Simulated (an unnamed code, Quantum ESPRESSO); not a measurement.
# 1T-HgF2, 1 layer in a field-effect set-up, part 3 of 7

How rigid are the bands of 1T-HgF2, 1 layer under field-effect doping?

Quantum ESPRESSO 7.5; plane-wave DFT, PBE, GBRV ultrasoft pseudopotentials; geometry by the unnamed code with PAW datasets.

So far. Step 3 (SCF with pw.x: neutral sheet, no gate): The run needed 17 iterations to bring the estimated error under 1e-07 Ry.

### 6. Bands along a path: neutral sheet, no gate

The density is frozen and the levels are solved along a path.

File g0.bands.in:

```
&control
  prefix = 'g0.bands'
  outdir = './out'
  pseudo_dir = './pseudo'
  calculation = 'bands'
  tefield = .true.
  dipfield = .true.
/
&system
  ibrav = 0
  nat = 3
  ntyp = 2
  ecutwfc = 40
  ecutrho = 200
  occupations = 'smearing'
  smearing = 'fd'
  degauss = 0.004
  edir = 3
  emaxpos = 0.227743
  eopreg = 0.01
  eamp = 0.0
  nbnd = 19
/
&electrons
  conv_thr = 1e-07
  mixing_beta = 0.4
  electron_maxstep = 120
  mixing_mode = 'local-TF'
/
ATOMIC_SPECIES
  F   18.9984  f_pbe_v1.4.uspp.F.UPF
  Hg  200.5920  hg_pbe_v1.uspp.F.UPF
CELL_PARAMETERS angstrom
  3.68834212525118 0.00000000000000 0.00000000000000
  -1.84417106262559 3.19419797831581 0.00000000000000
  0.00000000000000 0.00000000000000 24.19257585780000
ATOMIC_POSITIONS crystal
  F   0.666666666667 0.333333333333 0.458700472225
  Hg  -0.000000000000 -0.000000000000 0.499999966292
  F   0.333333333333 0.666666666667 0.541299561483
K_POINTS crystal_b
4
  0.0000000000 0.0000000000 0.0000000000 14
  0.5000000000 0.0000000000 0.0000000000 14
  0.3333333333 0.3333333333 0.0000000000 14
  0.0000000000 0.0000000000 0.0000000000 1
```

Started as:

```sh
cp -r out/g0.save out/g0.bands.save
cp out/g0.xml out/g0.bands.xml
OMP_NUM_THREADS=1 mpirun -n 4 pw.x -nk 4 -in g0.bands.in > g0.bands.out
```

The program printed:

```text
[banner, memory and clock lines left out]
Program PWSCF v.7.5 starts

          URL

     Presently no symmetry can be used with electric field

     Atomic positions and unit cell read from directory:
     ./out/g0.bands.save/

     G-vector sticks info

     bravais-lattice index     =            0
     lattice parameter (alat)  =       6.9700  a.u.
     unit-cell volume          =    1923.4094 (a.u.)^3
     number of atoms/cell      =            3
     number of atomic types    =            2
     number of electrons       =        26.00
     number of Kohn-Sham states=           19
     kinetic-energy cutoff     =      40.0000  Ry
     charge density cutoff     =     200.0000  Ry
     Exchange-correlation= SLA  PW   PBE  PBE
                           (   1   4   3   4   0   0   0)

     celldm(1)=   6.969956  celldm(2)=   0.000000  celldm(3)=   0.000000
     celldm(4)=   0.000000  celldm(5)=   0.000000  celldm(6)=   0.000000

     crystal axes: (cart. coord. in units of alat)
               a(1) = (   1.000000   0.000000   0.000000 )
               a(2) = (  -0.500000   0.866025   0.000000 )
               a(3) = (   0.000000   0.000000   6.559201 )

     reciprocal axes: (cart. coord. in units 2 pi/alat)
               b(1) = (  1.000000  0.577350 -0.000000 )
               b(2) = (  0.000000  1.154701  0.000000 )
               b(3) = (  0.000000 -0.000000  0.152458 )

     PseudoPot. # 1 for F  read from file:
     ./pseudo/f_pbe_v1.4.uspp.F.UPF
     Pseudo is Ultrasoft, Zval =  7.0
     Generated by new atomic code, or converted to UPF format
     Using radial grid of  799 points,  4 beta functions with:
                l(1) =   0
                l(2) =   0
                l(3) =   1
                l(4) =   1
     Q(r) pseudized with  8 coefficients,  rinner =    0.950   0.950   0.950

     PseudoPot. # 2 for Hg read from file:
     ./pseudo/hg_pbe_v1.uspp.F.UPF
     Pseudo is Ultrasoft + core correction, Zval = 12.0
     Generated by new atomic code, or converted to UPF format
     Using radial grid of  985 points,  6 beta functions with:
                l(1) =   0
                l(2) =   0
                l(3) =   1
                l(4) =   1
                l(5) =   2
                l(6) =   2
     Q(r) pseudized with  8 coefficients,  rinner =    2.000   2.000   2.000
                                                       2.000   2.000

     atomic species   valence    mass     pseudopotential
     F                 7.00    18.99840     F ( 1.00)
     Hg               12.00   200.59200     Hg( 1.00)

     No symmetry found

   Cartesian axes

     site n.     atom                  positions (alat units)
         1        F      tau(   1) = (   0.5000000   0.2886751   3.0087084  )
         2        Hg     tau(   2) = (   0.0000000   0.0000000   3.2796001  )
         3        F      tau(   3) = (  -0.0000000   0.5773503   3.5504924  )

     number of k points=    43  Fermi-Dirac smearing, width (Ry)=  0.0040
                       cart. coord. in units 2pi/alat
        k(    1) = (   0.0000000   0.0000000   0.0000000), wk =   0.0465116
        k(    2) = (   0.0357143   0.0206197   0.0000000), wk =   0.0465116
        k(    3) = (   0.0714286   0.0412393   0.0000000), wk =   0.0465116
        k(    4) = (   0.1071429   0.0618590   0.0000000), wk =   0.0465116
        k(    5) = (   0.1428571   0.0824786   0.0000000), wk =   0.0465116
        k(    6) = (   0.1785714   0.1030983   0.0000000), wk =   0.0465116
        k(    7) = (   0.2142857   0.1237179   0.0000000), wk =   0.0465116
        k(    8) = (   0.2500000   0.1443376   0.0000000), wk =   0.0465116
        k(    9) = (   0.2857143   0.1649572   0.0000000), wk =   0.0465116
        k(   10) = (   0.3214286   0.1855769   0.0000000), wk =   0.0465116
        k(   11) = (   0.3571429   0.2061965   0.0000000), wk =   0.0465116
        k(   12) = (   0.3928571   0.2268162   0.0000000), wk =   0.0465116
        k(   13) = (   0.4285714   0.2474358   0.0000000), wk =   0.0465116
        k(   14) = (   0.4642857   0.2680555   0.0000000), wk =   0.0465116
        k(   15) = (   0.5000000   0.2886751   0.0000000), wk =   0.0465116
        k(   16) = (   0.4880952   0.3092948   0.0000000), wk =   0.0465116
        k(   17) = (   0.4761905   0.3299144   0.0000000), wk =   0.0465116
        k(   18) = (   0.4642857   0.3505341   0.0000000), wk =   0.0465116
        k(   19) = (   0.4523810   0.3711537   0.0000000), wk =   0.0465116
        k(   20) = (   0.4404762   0.3917734   0.0000000), wk =   0.0465116
        k(   21) = (   0.4285714   0.4123930   0.0000000), wk =   0.0465116
        k(   22) = (   0.4166667   0.4330127   0.0000000), wk =   0.0465116
        k(   23) = (   0.4047619   0.4536324   0.0000000), wk =   0.0465116
        k(   24) = (   0.3928571   0.4742520   0.0000000), wk =   0.0465116
        k(   25) = (   0.3809524   0.4948717   0.0000000), wk =   0.0465116
        k(   26) = (   0.3690476   0.5154913   0.0000000), wk =   0.0465116
        k(   27) = (   0.3571429   0.5361110   0.0000000), wk =   0.0465116
        k(   28) = (   0.3452381   0.5567306   0.0000000), wk =   0.0465116
        k(   29) = (   0.3333333   0.5773503   0.0000000), wk =   0.0465116
        k(   30) = (   0.3095238   0.5361110   0.0000000), wk =   0.0465116
        k(   31) = (   0.2857143   0.4948717   0.0000000), wk =   0.0465116
        k(   32) = (   0.2619048   0.4536324   0.0000000), wk =   0.0465116
        k(   33) = (   0.2380952   0.4123930   0.0000000), wk =   0.0465116
        k(   34) = (   0.2142857   0.3711537   0.0000000), wk =   0.0465116
        k(   35) = (   0.1904762   0.3299144   0.0000000), wk =   0.0465116
        k(   36) = (   0.1666667   0.2886751   0.0000000), wk =   0.0465116
        k(   37) = (   0.1428571   0.2474358   0.0000000), wk =   0.0465116
        k(   38) = (   0.1190476   0.2061965   0.0000000), wk =   0.0465116
        k(   39) = (   0.0952381   0.1649572   0.0000000), wk =   0.0465116
        k(   40) = (   0.0714286   0.1237179   0.0000000), wk =   0.0465116
        k(   41) = (   0.0476190   0.0824786   0.0000000), wk =   0.0465116
        k(   42) = (   0.0238095   0.0412393   0.0000000), wk =   0.0465116
        k(   43) = (   0.0000000   0.0000000   0.0000000), wk =   0.0465116

     Dense  grid:    91993 G-vectors     FFT dimensions: (  32,  32, 216)

     Smooth grid:    65555 G-vectors     FFT dimensions: (  30,  30, 192)

     The potential is recalculated from file :
     ./out/g0.bands.save/charge-density

     negative rho (up, down):  3.857E-04 0.000E+00

     Adding external electric field

     Computed dipole along edir(3) :
[...]
k = 0.3571 0.2062 0.0000 (  8222 PWs)   bands (ev):

   -26.8059 -26.6600 -10.9485 -10.8638 -10.3231  -9.9009  -9.7545  -9.0043
    -8.4125  -8.3720  -7.6851  -6.9141  -6.3218  -2.2852   2.0277   2.7778
     3.5250   3.8111   3.9601

          k = 0.3929 0.2268 0.0000 (  8228 PWs)   bands (ev):

   -26.7840 -26.6732 -10.9988 -10.8349 -10.1972  -9.8285  -9.6897  -8.9964
    -8.5740  -8.5186  -7.7506  -6.9075  -6.3188  -2.0497   2.1616   2.7632
     3.8712   4.1783   4.2671

          k = 0.4286 0.2474 0.0000 (  8226 PWs)   bands (ev):

   -26.7640 -26.6867 -11.0427 -10.8165 -10.0851  -9.7428  -9.6199  -8.9826
    -8.7712  -8.6179  -7.8082  -6.8971  -6.3147  -1.8627   2.1399   2.8824
     4.2597   4.5433   4.6466

          k = 0.4643 0.2681 0.0000 (  8202 PWs)   bands (ev):

   -26.7472 -26.6993 -11.0718 -10.8065 -10.0120  -9.6506  -9.5628  -8.9702
    -8.9352  -8.6926  -7.8478  -6.8889  -6.3113  -1.7412   2.0725   3.0336
     4.6326   4.8489   5.0691

          k = 0.5000 0.2887 0.0000 (  8204 PWs)   bands (ev):

   -26.7390 -26.7062 -11.0819 -10.8034  -9.9878  -9.6026  -9.5400  -9.0073
    -8.9647  -8.7211  -7.8621  -6.8858  -6.3101  -1.6989   2.0432   3.0991
     4.7560   5.1648   5.2803

          k = 0.4881 0.3093 0.0000 (  8199 PWs)   bands (ev):

   -26.7389 -26.7061 -11.0772 -10.8016  -9.9885  -9.6035  -9.5485  -9.0076
    -8.9970  -8.6814  -7.8630  -6.8861  -6.3154  -1.6959   2.0546   3.1025
     4.7609   5.1703   5.2865

          k = 0.4762 0.3299 0.0000 (  8217 PWs)   bands (ev):

   -26.7386 -26.7059 -11.0633 -10.7963  -9.9906  -9.6062  -9.5718  -9.0968
    -8.9678  -8.6017  -7.8661  -6.8868  -6.3313  -1.6872   2.0884   3.1126
     4.7754   5.1871   5.3049

          k = 0.4643 0.3505 0.0000 (  8211 PWs)   bands (ev):

   -26.7381 -26.7057 -11.0402 -10.7875  -9.9944  -9.6108  -9.6059  -9.1989
    -8.9242  -8.5150  -7.8714  -6.8878  -6.3567  -1.6730   2.1442   3.1293
     4.7987   5.2147   5.3355

          k = 0.4524 0.3712 0.0000 (  8247 PWs)   bands (ev):

   -26.7373 -26.7054 -11.0082 -10.7753 -10.0003  -9.6463  -9.6177  -9.3035
    -8.8706  -8.4310  -7.8794  -6.8887  -6.3906  -1.6538   2.2208   3.1523
     4.8298   5.2530   5.3784

          k = 0.4405 0.3918 0.0000 (  8251 PWs)   bands (ev):

   -26.7364 -26.7051 -10.9677 -10.7600 -10.0089  -9.6897  -9.6282  -9.4049
    -8.8103  -8.3534  -7.8907  -6.8890  -6.4311  -1.6301   2.3170   3.1812
     4.8656   5.3012   5.4335

          k = 0.4286 0.4124 0.0000 (  8243 PWs)   bands (ev):

   -26.7352 -26.7048 -10.9192 -10.7419 -10.0211  -9.7337  -9.6468  -9.4954
    -8.7457  -8.2845  -7.9060  -6.8882  -6.4764  -1.6029   2.4312   3.2156
     4.9000   5.3574   5.5007

          k = 0.4167 0.4330 0.0000 (  8241 PWs)   bands (ev):

   -26.7337 -26.7048 -10.8635 -10.7213 -10.0378  -9.7770  -9.6861  -9.5596
    -8.6786  -8.2255  -7.9258  -6.8856  -6.5242  -1.5730   2.5616   3.2547
     4.9186   5.4163   5.5799

          k = 0.4048 0.4536 0.0000 (  8247 PWs)   bands (ev):

   -26.7320 -26.7049 -10.8019 -10.6986 -10.0602  -9.8183  -9.7504  -9.5903
    -8.6104  -8.1775  -7.9506  -6.8806  -6.5725  -1.5418   2.7063   3.2973
     4.8915   5.4628   5.6666

          k = 0.3929 0.4743 0.0000 (  8231 PWs)   bands (ev):

   -26.7300 -26.7053 -10.7361 -10.6743 -10.0889  -9.8569  -9.8207  -9.6036
    -8.5420  -8.1411  -7.9805  -6.8729  -6.6192  -1.5106   2.8634   3.3422
     4.7865   5.4944   5.6981

          k = 0.3810 0.4949 0.0000 (  8225 PWs)   bands (ev):

   -26.7278 -26.7062 -10.6695 -10.6490 -10.1226  -9.8925  -9.8841  -9.6102
    -8.4748  -8.1164  -8.0151  -6.8620  -6.6627  -1.4809   3.0305   3.3876
     4.6133   5.5522   5.7823

          k = 0.3690 0.5155 0.0000 (  8237 PWs)   bands (ev):

   -26.7252 -26.7075 -10.6235 -10.6077 -10.1559  -9.9369  -9.9248  -9.6135
    -8.4100  -8.1030  -8.0528  -6.8480  -6.7020  -1.4544   3.2048   3.4316
     4.4069   5.6448   5.8893

          k = 0.3571 0.5361 0.0000 (  8221 PWs)   bands (ev):

   -26.7223 -26.7094 -10.5982 -10.5610 -10.1783  -9.9785  -9.9539  -9.6150
    -8.3507  -8.1001  -8.0900  -6.8311  -6.7363  -1.4330   3.3768   3.4784
     4.1920   5.7630   6.0080

          k = 0.3452 0.5567 0.0000 (  8213 PWs)   bands (ev):

   -26.7190 -26.7121 -10.5740 -10.5415 -10.1806 -10.0053  -9.9800  -9.6153
    -8.3038  -8.1183  -8.1063  -6.8116  -6.7655  -1.4187   3.4693   3.5986
     3.9816   5.8997   6.1271

          k = 0.3333 0.5774 0.0000 (  8217 PWs)   bands (ev):

   -26.7155 -26.7153 -10.5515 -10.5514 -10.1747 -10.0037 -10.0037  -9.6153
    -8.2853  -8.1200  -8.1200  -6.7901  -6.7901  -1.4134   3.4844   3.7831
     3.7832   6.0461   6.0463

          k = 0.3095 0.5361 0.0000 (  8241 PWs)   bands (ev):

   -26.7247 -26.7072 -10.6163 -10.5132 -10.2144 -10.0478  -9.8836  -9.6168
    -8.3260  -8.1616  -8.0413  -6.8277  -6.7428  -1.4383   3.4283   3.4404
     4.1719   5.7273   5.7389

          k = 0.2857 0.4949 0.0000 (  8253 PWs)   bands (ev):

   -26.7376 -26.6976 -10.6873 -10.4868 -10.2904 -10.0939  -9.7004  -9.6251
    -8.3705  -8.2059  -7.9383  -6.8549  -6.6925  -1.5220   3.1890   3.2521
     4.5662   5.1616   5.3454

          k = 0.2619 0.4536 0.0000 (  8237 PWs)   bands (ev):

   -26.7544 -26.6867 -10.7434 -10.4785 -10.3722 -10.1431  -9.6464  -9.5167
    -8.3779  -8.2316  -7.8398  -6.8762  -6.6411  -1.6726   2.9735   3.0382
     4.6193   4.8674   4.9854

          k = 0.2381 0.4124 0.0000 (  8245 PWs)   bands (ev):

   -26.7747 -26.6747 -10.7848 -10.5035 -10.4483 -10.1794  -9.6836  -9.3586
    -8.3445  -8.2188  -7.7499  -6.8932  -6.5891  -1.8889   2.6360   2.9777
     4.1272   4.4107   4.5378

          k = 0.2143 0.3712 0.0000 (  8237 PWs)   bands (ev):

   -26.7982 -26.6618 -10.8227 -10.5752 -10.5067 -10.1812  -9.7361  -9.2363
    -8.2818  -8.1592  -7.6697  -6.9024  -6.5361  -2.1607   2.2774   2.9623
     3.6968   3.9613   4.1641

          k = 0.1905 0.3299 0.0000 (  8243 PWs)   bands (ev):

   -26.8241 -26.6484 -10.8724 -10.6817 -10.5375 -10.1496  -9.7951  -9.1440
    -8.2087  -8.0636  -7.6026  -6.8940  -6.4818  -2.4724   1.9216   2.8860
     3.3434   3.5484   3.9435

          k = 0.1667 0.2887 0.0000 (  8229 PWs)   bands (ev):

   -26.8512 -26.6349 -10.9385 -10.8018 -10.5474 -10.0970  -9.8447  -9.0657
    -8.1427  -7.9554  -7.5570  -6.8532  -6.4259  -2.8065   1.5824   2.6751
     3.0507   3.1782   3.8874

          k = 0.1429 0.2474 0.0000 (  8203 PWs)   bands (ev):

   -26.8784 -26.6218 -11.0139 -10.9209 -10.5571 -10.0320  -9.8680  -8.9850
    -8.0946  -7.8581  -7.5419  -6.7689  -6.3690  -3.1460   1.2681   2.4126
     2.7838   2.8534   3.8028

          k = 0.1190 0.2062 0.0000 (  8183 PWs)   bands (ev):

   -26.9044 -26.6095 -11.0896 -11.0303 -10.5820  -9.9609  -9.8582  -8.8889
    -8.0667  -7.7894  -7.5561  -6.6467  -6.3132  -3.4739   0.9849   2.1659
     2.5454   2.5759   3.5578

          k = 0.0952 0.1650 0.0000 (  8153 PWs)   bands (ev):

   -26.9278 -26.5987 -11.1594 -11.1247 -10.6208  -9.8896  -9.8251  -8.7689
    -8.0553  -7.7604  -7.5888  -6.5060  -6.2612  -3.7738   0.7385   1.9564
     2.3445   2.3469   3.3262

          k = 0.0714 0.1237 0.0000 (  8161 PWs)   bands (ev):

   -26.9474 -26.5897 -11.2187 -11.2007 -10.6631  -9.8242  -9.7855  -8.6226
    -8.0550  -7.7776  -7.6278  -6.3692  -6.2167  -4.0289   0.5355   1.7905
     2.1675   2.1857   3.1436

          k = 0.0476 0.0825 0.0000 (  8157 PWs)   bands (ev):

   -26.9622 -26.5829 -11.2637 -11.2563 -10.6991  -9.7709  -9.7521  -8.4552
    -8.0600  -7.8429  -7.6630  -6.2556  -6.1828  -4.2239   0.3829   1.6710
     2.0387   2.0712   3.0118

          k = 0.0238 0.0412 0.0000 (  8133 PWs)   bands (ev):

   -26.9714 -26.5787 -11.2918 -11.2901 -10.7229  -9.7360  -9.7310  -8.2797
    -8.0653  -7.9522  -7.6871  -6.1808  -6.1618  -4.3462   0.2878   1.5990
     1.9611   2.0022   2.9322

          k = 0.0000 0.0000 0.0000 (  8127 PWs)   bands (ev):

   -26.9746 -26.5773 -11.3014 -11.3014 -10.7311  -9.7238  -9.7238  -8.1414
    -8.0675  -8.0675  -7.6957  -6.1546  -6.1546  -4.3879   0.2554   1.5749
     1.9352   1.9791   2.9056

     XML data file, pseudopotentials, collected wavefunctions

[key lines of the parts left out:]
Dipole field          0.0000 Ry au,
```

Hardware: 4 MPI ranks of Arm Neoverse V2, shared host.

Band numbers count within the set of bands kept for display. Electronic bands along the path, in eV, zero at the highest filled level of the SCF mesh; v1 is the highest filled band, c1 the lowest empty one:

```tsv
point	v4	v3	v2	v1	c1	c2
Γ	-1.91	-1.54	0.00	0.00	1.77	6.41
M	-2.57	-1.71	-0.73	-0.15	4.46	8.20
K	-1.96	-1.96	-0.63	-0.63	4.74	9.64
Γ	-1.91	-1.54	0.00	0.00	1.77	6.41
```

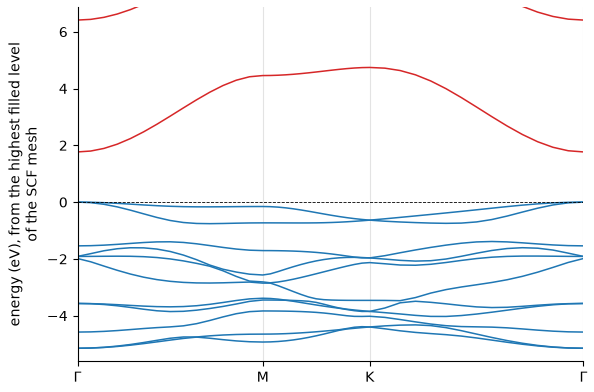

Electronic bands along the path; lines of filled and empty bands in two colours.

Along this path the valence top lies at Γ and the conduction bottom at Γ.

(Part 3 of 7 ends here.)

[Logs are printed without paths, hosts, clocks, repeated set-up lines and the standing remarks that a program may print on its own settings, such as how far it seeks lower states.]

[Hosts, paths, dates, database ids (printed as entryN), source tags and the programs' standing remarks are cut or masked in the printed files.]

[Maps of the electrostatic potential energy from the unnamed code leave out the sawtooth potential of an applied field or a dipole correction, so their vacuum need not be flat; planar profiles and work functions include it.]
